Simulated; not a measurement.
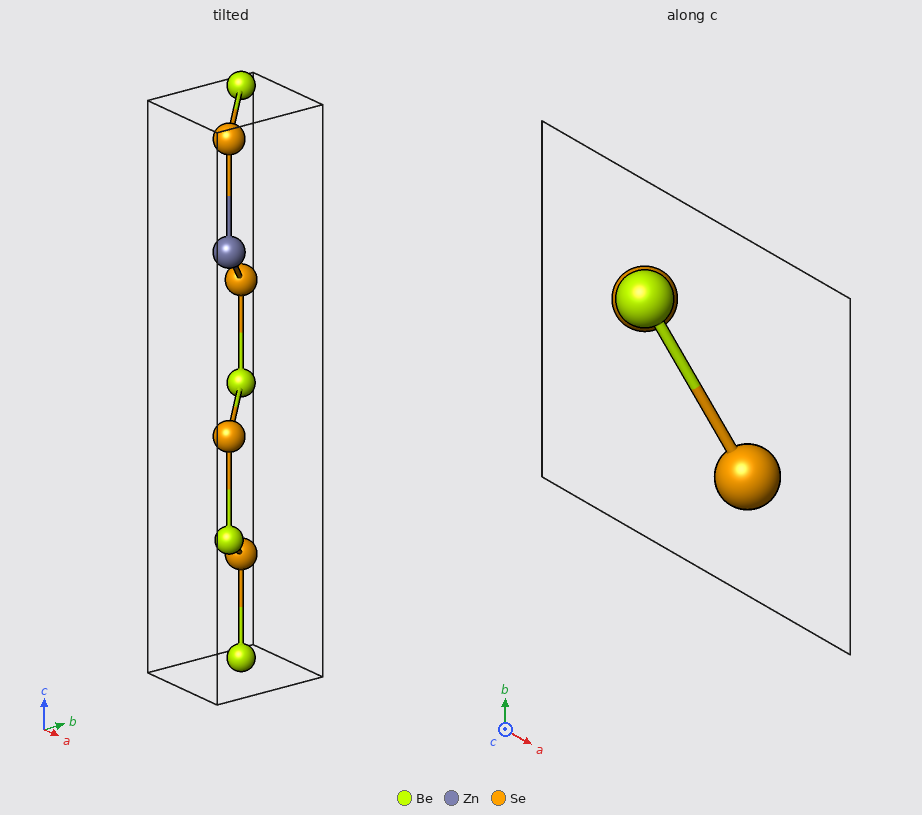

The image is a ball-and-stick drawing of a crystal, viewed slightly off an axis and along the c axis. The conventional unit cell is outlined; an atom on or near a face, edge or corner is repeated at each equivalent position. Cell: a = 3.75 Å, b = 3.75 Å, c = 12.41 Å, α = 90.00°, β = 90.00°, γ = 120.00°.

Its origin is a structure type filled with these elements by a generator (whether the compound takes this form wasn't checked). Earlier steps of the study may have refined or changed the cell and positions. It was the input of a calculation with the program.

### Characterise what is shown.

The structure is one of Be₃ZnSe₄. It belongs to space group P3m1 (No. 156) and has a primitive hexagonal lattice. Counting shared atoms by their share gives 3 Be, 1 Zn, 4 Se, or 8 atoms. Each Be atom has four Se in a tetrahedral arrangement at about 2.2 Å around it. About every Zn there are four Se in a distorted tetrahedral arrangement at about 2.4 to 2.5 Å. Coordination numbers (contacts within bonding distance): Se 4. The bonds build a three-dimensional framework.

The calculation used an electronic-structure code, DFT PBE, scalar-relativistic, plane waves, PAW, with wavefunction cutoff 420 eV, k-mesh 6×6×2, Gaussian smearing of 0.02 eV, no spin polarisation.

### How large a gap does the method give, if there is one?

A semiconductor at this level, with a gap of 2.55 eV, indirect.

### What are the atomic charges by Bader's partition?

Be +1.57 e; Zn +0.73 e; Se -1.57 to -0.96 e.

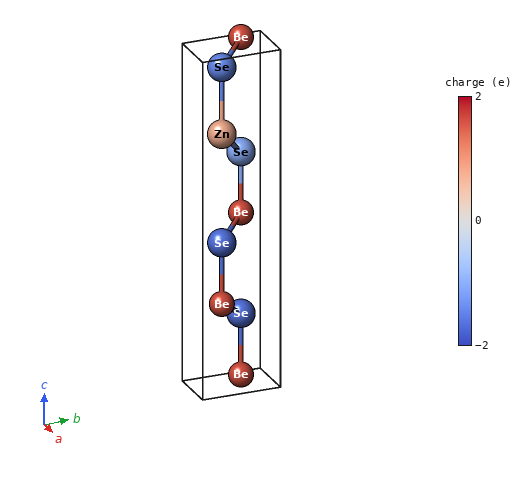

The atoms coloured by those charges. The run's cell of 8 atoms is drawn.

### Can this geometry be taken as optimised?

Yes. The largest force is 0.01 eV/Å. The pressure is 0.0 GPa, close to zero.

Timing: the PBE single point behind this (8 atoms in its input) took 1.7 min on one thread of Intel Xeon 6975P-C (Granite Rapids), with a peak memory of 0.85 GiB. The command was `dft run input.yaml --threads 1 --pin off --max-ram 2560MiB --backend cpu --events-out ev --progress --plain --runs-dir out`. The host was shared with other jobs. The program was a development build.
